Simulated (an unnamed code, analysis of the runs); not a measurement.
# linear Zr-Br chain: one bond drawn out, part 6 of 6

Aim: how does the conductance of a linear Zr-Br chain fall as one bond is opened?

unnamed code; DFT PBE, plane waves, PAW; relaxation of a chain's period (the session's first sound run).

So far, conductance of the junction (G₀): step 4 (transmission, stretch of the bond -0.2 Å) 0.935; step 9 (stretch of the bond 1.8 Å) 0.0266; step 11 (stretch of the bond 2.5 Å) 0.00428; step 12 (stretch of the bond 3.3 Å) 5.5e-4; step 13 (stretch of the bond 4.2 Å) 5.6e-5.

## Step 15: Fit

This step: exponential fit of the tunnelling conductance (analysis of the runs above).

A straight line through the logarithm tests for exponential decay.

Conductance of the junction against stretch of one bond:

| stretch of one bond (Å) | conductance of the junction (G₀) |
| --- | --- |
| 1.800 | 0.0266 |
| 2.500 | 0.00428 |
| 3.300 | 5.5e-4 |
| 4.200 | 5.6e-5 |

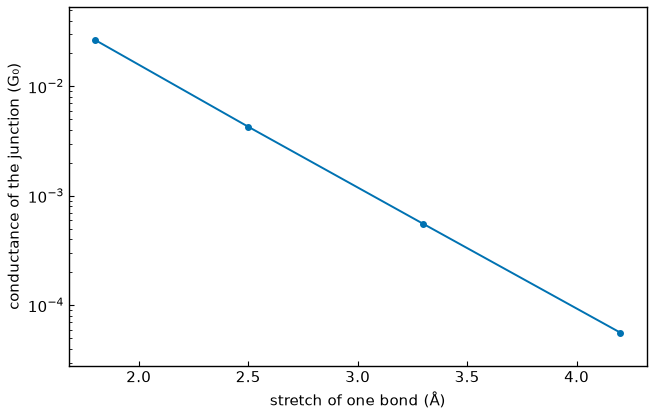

Conductance of the junction, plotted against stretch of one bond.

Least-squares line through the logarithm of the conductance of the junction (ln values against stretch of one bond). The fit:

| slope | intercept | r.m.s. residual | points |
| --- | --- | --- | --- |
| -2.564 | 0.9741 | 0.01317 | 4 |

By hand, from the two widest gaps: β = ln(5.5e-4 / 5.6e-5) / 0.9 Å = 2.54 per Å. With G ∝ exp(−2κd), κ = 1.271 Å⁻¹, and a flat barrier of ħ²κ²/2m = 3.81 eV·Å² × κ² = 6.16 eV would give it.

## Step 16: A repeat with changed settings: output.transmission.temperature = 77.0

This step: DFT PBE, plane waves, PAW; transmission of a junction in a chain; changed: output.transmission.temperature = 77.0 (unnamed code).

The atoms of the transmission run (1.2 Å) are kept and the input is varied, to see whether the result depends on it.

The input, input.yaml:

```yaml
crystal:
  lattice:
    - [7.5, 0.0, 0.0]
    - [0.0, 7.5, 0.0]
    - [0.0, 0.0, 32.5808400514]
  atoms:
    - { symbol: Zr, position: [0.5, 0.5, 0.0], spin: 1.3 }
    - { symbol: Br, position: [0.5, 0.5, 0.080264045] }
    - { symbol: Zr, position: [0.5, 0.5, 0.16052809], spin: 1.3 }
    - { symbol: Br, position: [0.5, 0.5, 0.240792134] }
    - { symbol: Zr, position: [0.5, 0.5, 0.321056179], spin: 1.3 }
    - { symbol: Br, position: [0.5, 0.5, 0.401320224] }
    - { symbol: Zr, position: [0.5, 0.5, 0.518415731], spin: 1.3 }
    - { symbol: Br, position: [0.5, 0.5, 0.598679776] }
    - { symbol: Zr, position: [0.5, 0.5, 0.678943821], spin: 1.3 }
    - { symbol: Br, position: [0.5, 0.5, 0.759207866] }
    - { symbol: Zr, position: [0.5, 0.5, 0.83947191], spin: 1.3 }
    - { symbol: Br, position: [0.5, 0.5, 0.919735955] }
magnetization:
  spin_polarized: true
kpoints:
  mp_grid: { grid: [1, 1, 4] }
scf:
  occupations: { method: fermi_dirac, width: 0.05 }
hamiltonian:
  xc: pbe
output:
  transmission:
    e_range: [-2, 2]
    de: 0.035
    kmesh: [1, 1]
    reduced_basis: true
    leads: [[10, 0]]
    temperature: 77.0
  dos: { projected: true, e_range: [-4, 3] }
  write_potential: true
  write_density: true
  volumetric_format: npy
```

The run is started by

```sh
> dft run input.yaml --threads 4 --pin off --max-ram 8192MiB --backend cpu --events-out ev --progress --plain --runs-dir out
```

Numbers of over 12 decimals in the logs are rounded to 6 here.

Output:

```text
[...]
Crystal: 12 atoms, lattice volume = 1832.672 Å³
Basis set: ecut = 420 eV, 35805 PW (Γ)
Bands: 74, of which v1, the nominal top of the filled ones, is band 57 counted from 1 (56 counted from 0)
Symmetry: 8 space group operations
[...]
k-points: 3 of 4 (time reversal used)
[...]
Starting moments: Σ|m| = 7.8 μB on 6 of 12 sites
[...]
SCF iter  16: F=-41789.835012 eV  HF=-41789.835012 eV  |F-HF|=1.53e-8  |Δ(HF+E_count)|=   5.14e-9  Δρ=3.17e-7 (↑3.17e-7 ↓8.79e-8)  dr2=1.75e-8  dr2_m=3.71e-10  M=17.999 μB ∫|m|=18.461 μB  ethr=2.09e-11  ⟨swp⟩=3.5  Hψ=1199  notcnv=0
SCF 1, on 74 bands, converged in 16 iterations: F = -41789.835012 eV; the run's SCF on all bands comes behind
[...]
SCF converged after 16 iterations
Magnetization: 17.9994 μB (65.9997 up, 48.0003 down)
Absolute magnetization: 18.4621 μB (∫|ρ↑−ρ↓|, with the PAW one-centre terms)
[...]
Per-site moments (μB) at R_I (Å): [(1.294739, 1.078716), (-0.024421, 1.078716), (1.316746, 1.078716), (-0.031530, 1.078716), (1.195539, 1.078716), (-0.019649, 1.078716), (1.420162, 1.078716), (-0.028754, 1.078716), (1.293640, 1.078716), (-0.022691, 1.078716), (1.310896, 1.078716), (-0.027890, 1.078716)]
Free energy (F): -41789.835012 eV
[...]
Internal energy: -41789.697304 eV  (E = F + TS)
E sigma→0 (E₀):  -41789.766158 eV
Entropy (-TS):   -0.137709 eV (-11.476 meV/atom)
Fermi energy:    -1.045332 eV
[...]
--- Band table (eV; the first three rows and the last of 6) ---
  k-point 0 ↑: bands = [... 53 lower, -1.8694, -1.5666, -1.5450, -1.5413, -1.5413, -1.5288, -1.5132, -1.5018, ... 13 higher]
  k-point 1 ↑: bands = [... 53 lower, -1.8704, -1.5666, -1.5454, -1.5350, -1.5350, -1.5277, -1.5146, -1.5010, ... 13 higher]
  k-point 2 ↑: bands = [... 53 lower, -1.8716, -1.5665, -1.5457, -1.5277, -1.5277, -1.5265, -1.5161, -1.5004, ... 13 higher]
  k-point 2 ↓: bands = [... 53 lower, -0.2335, -0.1464, -0.1464, -0.0125, -0.0125, 0.2889, 0.2928, 0.2928, ... 13 higher]
Bands: 80, of which v1, the nominal top of the filled ones, is band 57 counted from 1 (56 counted from 0)
[...]
SCF iter   3: F=-41789.835013 eV  HF=-41789.835013 eV  |F-HF|=3.38e-8  |Δ(HF+E_count)|=   1.92e-9  Δρ=5.42e-7 (↑5.42e-7 ↓7.99e-8)  dr2=3.76e-8  dr2_m=1.30e-9  M=17.999 μB ∫|m|=18.461 μB  ethr=4.88e-12  ⟨swp⟩=5.7  Hψ=1506  notcnv=0
SCF 2 converged in 3 iterations: F = -41789.835013 eV  dr2 = 3.76e-8
transmission: 82 of 492 steps passed
transmission: 123 of 492 steps passed
[...]
transmission: 492 of 492 steps passed
Symmetry: 4 space group operations
[...]
SCF iter   4: F=—  HF=-41789.829347 eV  |F-HF|=—  |Δ(HF+E_count)|=   1.36e-1  Δρ=2.93e-3 (↑2.93e-3 ↓1.63e-4)  dr2=2.20e0  dr2_m=3.55e-2  M=17.999 μB ∫|m|=18.477 μB  ethr=1.20e-6  ⟨swp⟩=1.0  Hψ=1978  notcnv=0
[...]
SCF converged after 19 iterations (16 of them on 74 bands)
Magnetization: 17.9994 μB (65.9997 up, 48.0003 down)
Absolute magnetization: 18.4621 μB (∫|ρ↑−ρ↓|, with the PAW one-centre terms)
[...]
Per-site moments (μB) at R_I (Å): [(1.294720, 1.078716), (-0.024422, 1.078716), (1.316749, 1.078716), (-0.031529, 1.078716), (1.195580, 1.078716), (-0.019648, 1.078716), (1.420150, 1.078716), (-0.028754, 1.078716), (1.293628, 1.078716), (-0.022691, 1.078716), (1.310900, 1.078716), (-0.027890, 1.078716)]
Free energy (F): -41789.835013 eV
[...]
Internal energy: -41789.697302 eV  (E = F + TS)
E sigma→0 (E₀):  -41789.766157 eV
Entropy (-TS):   -0.137710 eV (-11.476 meV/atom)
Fermi energy:    -1.045342 eV
[...]
--- Band table (eV; the first three rows and the last of 6) ---
  k-point 0 ↑: bands = [... 53 lower, -1.8694, -1.5666, -1.5450, -1.5413, -1.5413, -1.5288, -1.5133, -1.5018, ... 19 higher]
  k-point 1 ↑: bands = [... 53 lower, -1.8705, -1.5666, -1.5454, -1.5351, -1.5351, -1.5277, -1.5147, -1.5010, ... 19 higher]
  k-point 2 ↑: bands = [... 53 lower, -1.8716, -1.5665, -1.5457, -1.5277, -1.5277, -1.5265, -1.5161, -1.5004, ... 19 higher]
  k-point 2 ↓: bands = [... 53 lower, -0.2335, -0.1464, -0.1464, -0.0125, -0.0125, 0.2889, 0.2928, 0.2928, ... 19 higher]
--- Transmission ---
  basis      : 497 plane waves across, 41 finite elements along
  points     : 1, standing for a mesh of 1 x 1
[...]
channels       : 2.000000e0 up, 0.000000e0 down
    conductance    : none, the energies end too early or step too widely for 77 K: set another output.transmission.e_range or a lower de, or, where they end at an eighth of basis.ecutwfc, a higher one
    slowest decay  : 0.2552 /Å at (0.0000, 0.0000)
  junction   : crystal 0 to crystal 0, 3.22 to 30.58 Å
    transmission   : 2.592631e-1 up, 0.000000e0 down
[...]
```

Wall time 3.4 min (4 threads of Intel Xeon Platinum 8488C (Sapphire Rapids), shared host); peak memory 3.4 GiB.

This step gave:

| Property | Result |
| --- | --- |
| energy at zero smearing | -41789.7662 eV |
| absolute moment | 18.46 μB |
| transmission at the energy nearest the Fermi level, spin up | 0.2593 |
| step of the lead's Hamiltonian | 88.7 meV |

Transmission against energy, zero at the Fermi level:

| energy (eV) | spin up | spin down |
| --- | --- | --- |
| -2.000 | 0 | 0 |
| -1.790 | 0 | 0 |
| -1.615 | 0 | 0 |
| -1.405 | 0 | 0 |
| -1.195 | 0 | 0 |
| -0.985 | 0.125 | 0 |
| -0.950 | 0.411 | 0 |
| -0.810 | 0 | 0 |
| -0.600 | 0 | 0 |
| -0.390 | 0.153 | 0 |
| -0.215 | 0.222 | 0 |
| -0.005 | 0.259 | 0 |
| 0.170 | 0.266 | 0 |
| 0.205 | 0.266 | 0 |
| 0.415 | 0.261 | 0.00603 |
| 0.590 | 0.256 | 0.257 |
| 0.800 | 0.241 | 0.825 |
| 1.010 | 0.0786 | 0.217 |
| 1.185 | 0.00415 | 0.295 |
| 1.395 | 0.138 | 0.278 |
| 1.605 | 0.242 | 0.372 |
| 1.815 | 0.334 | 0.452 |

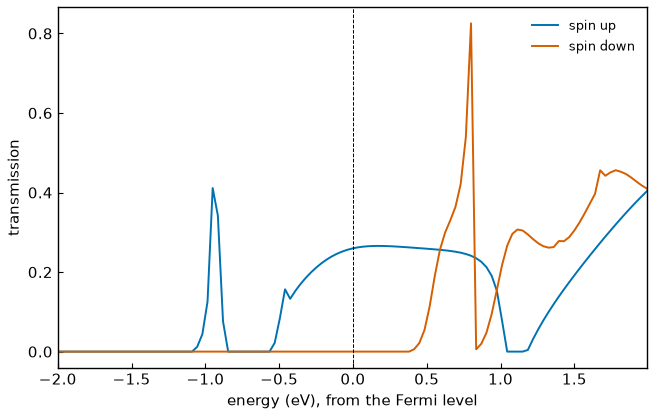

Transmission, plotted against energy.

Site moment by atom:

| atom | site moment (μB) |
| --- | --- |
| Zr1 | 1.29 |
| Br2 | -0.02 |
| Zr3 | 1.32 |
| Br4 | -0.03 |
| Zr5 | 1.20 |
| Br6 | -0.02 |
| Zr7 | 1.42 |
| Br8 | -0.03 |
| Zr9 | 1.29 |
| Br10 | -0.02 |
| Zr11 | 1.31 |
| Br12 | -0.03 |

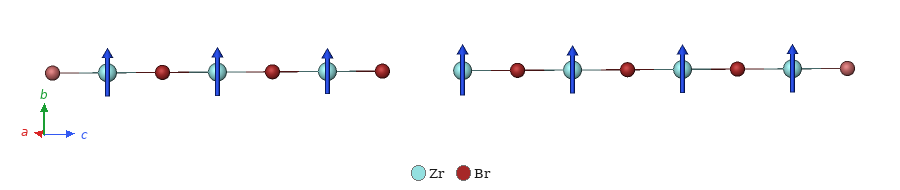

Site moment as arrows, the longest 1.42 μB. Up and down stand for the sign. Arrows give size and sign along the axis of quantisation, drawn up and down the page. Some periodic images of atoms are drawn too.

It took 3.4 min against 2.8 min for the run it varies; the program gives no conductance for this window, step and temperature, so that result is lost.

The total moment, absolute moment, transmission at the energy nearest the Fermi level, spin up and channels at the energy nearest the Fermi level, spin up stay within 0.2 % plus 0.001 of the run it varies.

## Step 17: A varied input

This step: DFT PBE, plane waves, PAW; transmission of a junction in a chain; changed: kpoints.mp_grid.grid = [1, 1, 3], scf.occupations.method = "cold", scf.occupations.width = 0.15, kpoints.mp_grid.shift = [0.0, 0.0, 0.5] (unnamed code).

The atoms of the transmission run (1.2 Å) are kept and the input is varied, to see whether the result depends on it.

Changes to input.yaml since step 16:

```diff
@@ -21,5 +21,5 @@
 kpoints:
-  mp_grid: { grid: [1, 1, 4] }
+  mp_grid: { grid: [1, 1, 3], shift: [0.0, 0.0, 0.5] }
 scf:
-  occupations: { method: fermi_dirac, width: 0.05 }
+  occupations: { method: cold, width: 0.15 }
 hamiltonian:
@@ -33,3 +33,2 @@
     leads: [[10, 0]]
-    temperature: 77.0
   dos: { projected: true, e_range: [-4, 3] }
```

Output:

```text
[...]
Crystal: 12 atoms, lattice volume = 1832.672 Å³
Basis set: ecut = 420 eV, 35805 PW (Γ)
Bands: 74, of which v1, the nominal top of the filled ones, is band 57 counted from 1 (56 counted from 0)
Symmetry: 8 space group operations
[...]
k-points: 2 of 3 (time reversal used)
[...]
Starting moments: Σ|m| = 7.8 μB on 6 of 12 sites
[...]
SCF iter   1: F=—  HF=-41787.649403 eV  |F-HF|=—  |Δ(HF+E_count)|=         —  Δρ=6.75e-3 (↑6.75e-3 ↓6.41e-3)  dr2=2.68e0  dr2_m=3.78e-1  M=12.849 μB ∫|m|=12.998 μB  β_m=0.30  ethr=2.36e-3  ⟨swp⟩=1.0  Hψ=3573  notcnv=0
[...]
automatic band count: the SCF goes on with 87 bands, as 74 were too few: the levels above may hold too much charge
[...]
SCF iter   2: F=—  HF=-41787.923479 eV  |F-HF|=—  |Δ(HF+E_count)|=   2.74e-1  Δρ=6.56e-3 (↑6.56e-3 ↓5.14e-3)  dr2=1.36e0  dr2_m=3.82e-1  M=14.247 μB ∫|m|=14.447 μB  β_m=0.65  ethr=2.35e-3  ⟨swp⟩=3.0  Hψ=595  notcnv=0  defer=3
[...]
SCF iter   9: F=—  HF=-41789.790003 eV  |F-HF|=—  |Δ(HF+E_count)|=         —  Δρ=6.18e-4 (↑6.18e-4 ↓1.15e-5)  dr2=1.68e-2  dr2_m=1.61e-3  M=18.000 μB ∫|m|=18.455 μB  β_m=0.96  ethr=9.28e-8  ⟨swp⟩=2.0  Hψ=558  notcnv=0  defer=51
[...]
iteration 9: the input's own smearing fills from here on; a Gaussian of 0.15 eV has filled iterations ahead of it
SCF iter  10: F=—  HF=-41789.792033 eV  |F-HF|=—  |Δ(HF+E_count)|=   2.03e-3  S|Δr|=    0.00e0  Δρ=6.83e-4 (↑6.83e-4 ↓1.77e-4)  dr2=5.35e-2  dr2_m=1.25e-3  M=18.000 μB ∫|m|=18.453 μB  β_m=0.98  ethr=9.28e-8  ⟨swp⟩=3.0  Hψ=621  notcnv=0  defer=51  recentre
[...]
SCF iter  31: F=-41789.790785 eV  HF=-41789.790785 eV  |F-HF|=2.98e-8  |Δ(HF+E_count)|=  1.82e-10  S|Δr|=    0.00e0  Δρ=4.04e-7 (↑4.04e-7 ↓1.24e-7)  dr2=3.23e-8  dr2_m=6.63e-10  M=18.000 μB ∫|m|=18.462 μB  ethr=8.77e-11  ⟨swp⟩=42.0  Hψ=1660  notcnv=0
SCF 1 converged in 31 iterations: F = -41789.790785 eV  dr2 = 3.23e-8
[...]
transmission: 82 of 492 steps passed
transmission: 123 of 492 steps passed
[...]
transmission: 492 of 492 steps passed
Bands: 87, of which v1, the nominal top of the filled ones, is band 57 counted from 1 (56 counted from 0)
[...]
SCF iter  10: F=-41789.818703 eV  HF=-41789.818773 eV  |F-HF|=6.95e-5  |Δ(HF+E_count)|=   1.25e-6  Δρ=3.17e-5 (↑3.17e-5 ↓1.02e-5)  dr2=8.46e-5  dr2_m=5.60e-6  M=18.000 μB ∫|m|=18.460 μB  ethr=8.77e-8  ⟨swp⟩=1.0  Hψ=712  notcnv=0
SCF 2 converged in 10 iterations: F = -41789.818703 eV  dr2 = 8.46e-5
Symmetry: 4 space group operations
[...]
SCF iter   4: F=—  HF=-41789.938308 eV  |F-HF|=—  |Δ(HF+E_count)|=   2.83e-1  Δρ=7.43e-3 (↑7.43e-3 ↓1.84e-4)  dr2=1.06e1  dr2_m=2.26e-1  M=18.000 μB ∫|m|=18.504 μB  ethr=1.33e-6  ⟨swp⟩=1.0  Hψ=1207  notcnv=0
[...]
this state was not tested for a lower state beside it, because cold or Methfessel-Paxton smearing, or corrected tetrahedra, fill the levels in a way that the test cannot read (fill_not_monotonic; see scf.lower_state_search)
SCF converged after 31 iterations
Magnetization: 18.0000 μB (66.0000 up, 48.0000 down)
Absolute magnetization: 18.4641 μB (∫|ρ↑−ρ↓|, with the PAW one-centre terms)
[...]
Per-site moments (μB) at R_I (Å): [(1.294680, 1.078716), (-0.024599, 1.078716), (1.316841, 1.078716), (-0.031658, 1.078716), (1.195081, 1.078716), (-0.019545, 1.078716), (1.420094, 1.078716), (-0.028985, 1.078716), (1.293556, 1.078716), (-0.022397, 1.078716), (1.310376, 1.078716), (-0.027767, 1.078716)]
Free energy (F): -41789.790785 eV
[...]
Internal energy: -41789.723960 eV  (E = F + TS)
E sigma→0 (E₀):  -41789.768510 eV
Entropy (-TS):   -0.066825 eV (-5.569 meV/atom)
Fermi energy:    -1.029802 eV
Step filling:    the computed levels leave a gap of 0.0831 eV = 0.6 smearing widths at the electron count; against every level under it full and every level over it empty, smearing changes F+E_penalty+E_count by -16.343 meV and its σ→0 estimate by +5.932 meV
[...]
--- Band table (eV) ---
  k-point 0 ↑: bands = [... 53 lower, -1.8670, -1.5719, -1.5492, -1.5394, -1.5394, -1.5312, -1.5190, -1.5043, ... 26 higher]
  k-point 1 ↑: bands = [... 53 lower, -1.8685, -1.5718, -1.5497, -1.5293, -1.5290, -1.5290, -1.5212, -1.5035, ... 26 higher]
  k-point 0 ↓: bands = [... 53 lower, -0.2135, -0.1536, -0.1536, 0.0232, 0.0232, 0.2384, 0.2384, 0.2815, ... 26 higher]
  k-point 1 ↓: bands = [... 53 lower, -0.2346, -0.1440, -0.1440, -0.0090, -0.0090, 0.2815, 0.2955, 0.2955, ... 26 higher]
--- Transmission ---
  basis      : 497 plane waves across, 41 finite elements along
  points     : 1, standing for a mesh of 1 x 1
[...]
filled         : 17.3 meV under the level at which it is neutral
    channels       : 2.000000e0 up, 0.000000e0 down
[...]
slowest decay  : 0.2547 /Å at (0.0000, 0.0000)
  junction   : crystal 0 to crystal 0, 3.22 to 30.58 Å
    transmission   : 2.673744e-1 up, 0.000000e0 down
[...]
conductance    : 1.8379e13 S/m² at 300 K (1.8363e13 on every other energy)
[...]
resistance     : 4.7440e-2 Ω µm² beyond half of each lead's own
```

Elapsed: 3.1 min, on 4 threads; peak memory 3.2 GiB.

The run finished with changed settings (kpoints.mp_grid.grid = [1, 1, 3], scf.occupations.method = "cold", scf.occupations.width = 0.15 and kpoints.mp_grid.shift = [0.0, 0.0, 0.5]); it serves as a test.

## Step 18: Results

```yaml
conductance_bond_stretched_by_minus_0p2_a: 0.935 G₀
conductance_bond_stretched_by_0p3_a: 0.843 G₀
conductance_bond_stretched_by_0p7_a: 0.431 G₀
conductance_bond_stretched_by_1p2_a: 0.129 G₀
conductance_bond_stretched_by_1p8_a: 0.0266 G₀
conductance_bond_stretched_by_2p5_a: 0.00428 G₀
conductance_bond_stretched_by_3p3_a: 5.5e-4 G₀
conductance_bond_stretched_by_4p2_a: 5.6e-5 G₀
mean_slope_of_ln_g_over_the_4_widest_gaps: 2.56 per Å, one decade in 0.90 Å
```

In words: The conductance falls from 0.935 G₀ to 5.6e-5 G₀ as the bond goes from -0.2 to 4.2 Å of stretch. If the last points tunnel through a flat barrier, the slope of 2.56 per Å, fitted over the 4 widest gaps, answers to an apparent barrier of 6.3 eV; this is no work function, since the chain's confinement and orbital character enter. The other bonds were kept at the relaxed length, so the jump to contact of a real chain is absent. Transport is coherent and elastic here: the atoms are frozen, so scattering by vibrations plays no part. No search over magnetic orders was made; another may lie lower. In 8 runs the program finds the step of the lead's Hamiltonian too large, so longer leads may change the transmission. One term of the program's error estimate for a conductance, of a junction or of the perfect wire, reaches 20 % in this session.

[Logs are printed without paths, hosts, clocks, repeated set-up lines and the standing remarks that a program may print on its own settings, such as how far it seeks lower states.]

[Hosts, paths, dates, database ids (printed as entryN), source tags and the programs' standing remarks are cut or masked in the printed files.]
